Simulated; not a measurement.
# Run report: La₃Tl, single-point calculation

La₃Tl (Pm-3m, 4 atoms in the cell), computed with DFT PBEsol, scalar-relativistic, plane waves, PAW, no spin polarisation.

The structure was built on a prototype by a generator; it need not be a known phase. Figures and captions count atoms from 1; the log counts them from 0 in places.

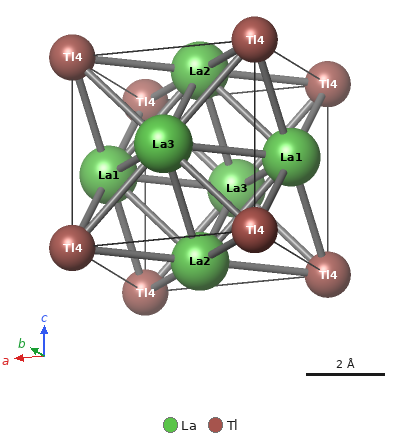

Figure 1. The structure (ball-and-stick view of the cell of the calculation, seen at an oblique angle; atoms are numbered from 1 in the order of the input).

**Input file**
```yaml
crystal:
  lattice:
    - [5.07681316, 0.0, 0.0]
    - [0.0, 5.07681316, 0.0]
    - [0.0, 0.0, 5.07681316]
  atoms:
    - { symbol: La, position: [0.0, 0.5, 0.5] }
    - { symbol: La, position: [0.5, 0.5, 0.0] }
    - { symbol: La, position: [0.5, 0.0, 0.5] }
    - { symbol: Tl, position: [0.0, 0.0, 0.0] }
basis:
  ecutwfc: 420
kpoints:
  mp_grid: { grid: [4, 4, 4] }
hamiltonian:
  xc: pbesol
scf:
  occupations: { method: gaussian, width: 0.1 }
output:
  forces: true
  stress: true
  eigenvalues: true
```

Machine: 8 threads of Arm Neoverse V2, 24 GiB of memory available, shared host.

Launch command:
```bash
dft run input.yaml --threads 8 --pin off --max-ram 14336MiB --backend cpu --events-out ev --progress --plain --runs-dir out
```

**The program's output**
```
Engine: dft, aarch64-unknown-linux-gnu
Pseudopotentials: kind: paw
Pseudopotential: La, paw, valence charge 11, recommended cutoff 420 eV (normal), La.paw
Pseudopotential: Tl, paw, valence charge 13, recommended cutoff 420 eV (normal), Tl.paw
Functional definition: PBEsol
  exchange = pbesol_x
  correlation = pbesol_c
Crystal: 4 atoms, lattice volume = 130.850 Å³
Basis set: ecut = 420 eV, 2517 PW (Γ), exchange–correlation on 72×72×72 points (8 copies of the dense FFT grid, shifted against one another)
Bands: 28, of which v1, the nominal top of the filled ones, is band 23 counted from 1 (22 counted from 0)
Symmetry: 48 space group operations
Space group: Pm-3m (ITA 221), of the structure as read, at distance tolerance 5.1e-5 Å
k-points: 10 of 64
Non-local potential: La, projectors of the file, l = 0: 3, l = 1: 2, l = 2: 2, l = 3: 3
Non-local potential: Tl, projectors of the file, l = 0: 2, l = 1: 2, l = 2: 2, l = 3: 1
PAW form: soft (Blöchl's): semilocal exchange-correlation on the pseudo side does not see the compensation charge
PAW frozen core: La, regenerated for the run's functional, and the local potential with it (the file was generated under x = pbe(κ = 0.804, μ = 0.2195149727645171), c = pbe(β = 0.06672455060314922))
PAW frozen core: Tl, regenerated for the run's functional, and the local potential with it (the file was generated under x = pbe(κ = 0.804, μ = 0.2195149727645171), c = pbe(β = 0.06672455060314922))
PAW one-centre angular grid: La, 590 points (default); XC on 64 Gauss nodes
PAW one-centre angular grid: Tl, 590 points (default); XC on 64 Gauss nodes
Initial density: superposition of atomic densities (neutral atoms: chi_scale 0, normalization atom), corrected by the library's trained network
Initial wavefunctions: pseudopotential atomic-orbital guess
Functional: x = pbesol(κ = 0.804, μ = 0.12345679012345678), c = pbesol(β = 0.046)
SCF iter   1: F=—  HF=-29780.534044 eV  |F-HF|=—  |Δ(HF+E_count)|=         —  Δρ=2.99e-3  dr2=1.85e-2  ethr=1.77e-3  ⟨swp⟩=5.4  Hψ=1321  notcnv=0
preconditioner: auto → Kerker (q_TF=auto, 2.292 Å⁻¹)  [metal: Δε(μ)=0.022 eV  Ē_g=11.412 eV  σ=0.100 eV  W_gap=0.12  n_scr=26 (ndim 8)  ℏωp=20.5 eV  f_vac=0.000  D(μ)=9.55/eV (n_scr^D=92)]
SCF iter   2: F=—  HF=-29780.530683 eV  |F-HF|=—  |Δ(HF+E_count)|=   3.36e-3  Δρ=1.81e-3  dr2=7.42e-3  ethr=4.02e-5  ⟨swp⟩=1.9  Hψ=473  notcnv=0
SCF iter   3: F=—  HF=-29780.529420 eV  |F-HF|=—  |Δ(HF+E_count)|=   1.26e-3  Δρ=3.30e-4  dr2=2.31e-4  ethr=1.61e-5  ⟨swp⟩=2.0  Hψ=331  notcnv=0  defer=1
SCF iter   4: F=—  HF=-29780.529381 eV  |F-HF|=—  |Δ(HF+E_count)|=   3.86e-5  Δρ=8.51e-5  dr2=9.84e-6  ethr=5.01e-7  ⟨swp⟩=1.9  Hψ=352  notcnv=0  defer=1
SCF iter   5: F=—  HF=-29780.529413 eV  |F-HF|=—  |Δ(HF+E_count)|=   3.15e-5  Δρ=2.13e-5  dr2=6.58e-7  ethr=2.14e-8  ⟨swp⟩=2.1  Hψ=478  notcnv=0  defer=1
SCF iter   6: F=-29780.529413 eV  HF=-29780.529413 eV  |F-HF|=3.61e-8  |Δ(HF+E_count)|=   1.78e-8  Δρ=5.12e-6  dr2=5.97e-8  ethr=2.17e-10  ⟨swp⟩=9.4  Hψ=1469  notcnv=0
SCF 1 converged in 6 iterations: F = -29780.529413 eV  dr2 = 5.97e-8
  greatest PAW one-centre occupation: 0.973 electrons in one spin orbital (limit 2), on the La atom at site 0 (counted from 0), in its partial waves of l = 0
```

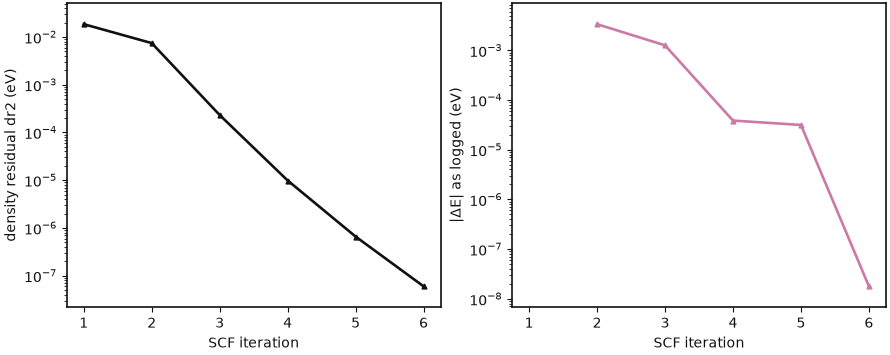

Figure 2. Convergence of the self-consistent field: density residual dr2 and size of the energy change against the SCF iteration. The residual falls at every step.

```
SCF converged after 6 iterations
Free energy (F): -29780.529413 eV
Harris-Foulkes:  -29780.529413 eV  (|F-HF|=3.61e-8)
Internal energy: -29780.483315 eV  (E = F + TS)
E sigma→0 (E₀):  -29780.506364 eV
Entropy (-TS):   -0.046097 eV (-11.524 meV/atom)
Fermi energy:    11.557920 eV
--- Per-component energies (eV) ---
  E_band       = -89.371127
  E_kinetic    = 915.282457
  E_local      = -1854.913717  (includes V_loc(G=0)·N_el)
  E_nonlocal   = 607.306261
  E_hartree    = 648.864026
  E_xc         = -643.709873
  E_vxc        = -584.248189  (∫ρ·V_xc dr)
  E_paw        = -26004.629602  (= ΣΔE_a)
  E_vpaw       = -470.519667  (= ΣTr[D̂ρ^β])
  E_aug_tail   = 0.000034  (compensation charges beyond the density's cutoff)
  E_ewald      = -3449.229694
  E_core_change = 0.546793  (= ΣΔE_core)
  E_smearing   = -0.046097  (= −TS)
  E_closure    = -0.000000  (closes the sum)
  Σ components = -29780.529413   (vs F -29780.529413, Δ=0.00e0)
--- Forces (eV/Å), atoms counted from 1 ---
  atom   1  La     0.00000000    -0.00000000    -0.00000000
  atom   2  La     0.00000000    -0.00000000     0.00000000
  atom   3  La     0.00000000    -0.00000000     0.00000000
  atom   4  Tl     0.00000000     0.00000000    -0.00000000
  max |Σ_I F_I| component: 1.33e-29 eV/Å
--- Stress (GPa, compression-positive) ---
       -2.498166       0.000000       0.000000
       -0.000000      -2.498166       0.000000
        0.000000       0.000000      -2.498166
  P = ⅓ Tr σ = -2.4982 GPa (-24.982 kbar)
--- Band table (eV; the first three rows and the last of 10) ---
  k-point 0: bands = ["-21.2843", "-20.9682", "-20.9682", "-5.5132", "-5.5132", "-5.5132", "-4.6541", "-4.6541", "-4.6541", "-4.2198", "-4.2198", "-4.2198", "0.6687", "0.6687", "0.6687", "0.6809", "0.6809", "4.7646", "8.8817", "10.7622", "10.7622", "10.7622", "10.8188", "10.8188", "12.3973", "12.3973", "12.3973", "12.9446"]
  k-point 1: bands = ["-21.2448", "-21.0093", "-20.9676", "-5.4191", "-5.4191", "-5.3644", "-4.7081", "-4.7081", "-4.6836", "-4.4575", "-4.2924", "-4.2924", "0.6699", "0.6966", "0.6966", "0.6977", "0.7031", "5.1438", "9.4195", "10.0552", "10.8600", "10.8818", "10.8818", "11.3686", "12.2245", "12.3245", "12.3245", "12.8277"]
  k-point 2: bands = ["-21.1803", "-21.0753", "-20.9669", "-5.2885", "-5.2885", "-4.9993", "-4.9081", "-4.8071", "-4.8071", "-4.7128", "-4.3559", "-4.3559", "0.6712", "0.7146", "0.7247", "0.7247", "0.7248", "5.6304", "9.0507", "10.3036", "10.8549", "10.8549", "10.9762", "12.2722", "12.6281", "12.6779", "12.7429", "12.7429"]
  k-point 9: bands = ["-21.0715", "-21.0715", "-21.0715", "-5.9892", "-5.3987", "-5.3987", "-5.3987", "-4.2736", "-4.2736", "-4.2114", "-4.2114", "-4.2114", "0.6713", "0.6713", "0.6713", "0.7253", "0.7253", "5.1592", "10.4835", "10.4835", "10.4835", "11.8707", "11.8707", "11.8707", "12.7534", "12.9271", "12.9271", "12.9271"]
```

**Summary**

```json
{"quantity": "outcome", "value": "converged"}
{"quantity": "space group (tolerance 0.01 Å)", "value": "Pm-3m (221)"}
{"quantity": "electrons treated", "value": "46"}
{"quantity": "free energy", "value": "−29780.5294 eV"}
{"quantity": "Fermi energy", "value": "11.558 eV"}
{"quantity": "gap on the k-point mesh", "value": "none (metallic)"}
{"quantity": "pressure", "value": "−2.50 GPa"}
{"quantity": "largest force (length of the vector)", "value": "under 0.001 eV/Å"}
{"quantity": "wall time", "value": "0.57 s (CPU time 2.8 s)"}
{"quantity": "peak memory", "value": "0.54 GiB"}
```

**Notes**

Spin–orbit coupling is left out, which matters for Tl.
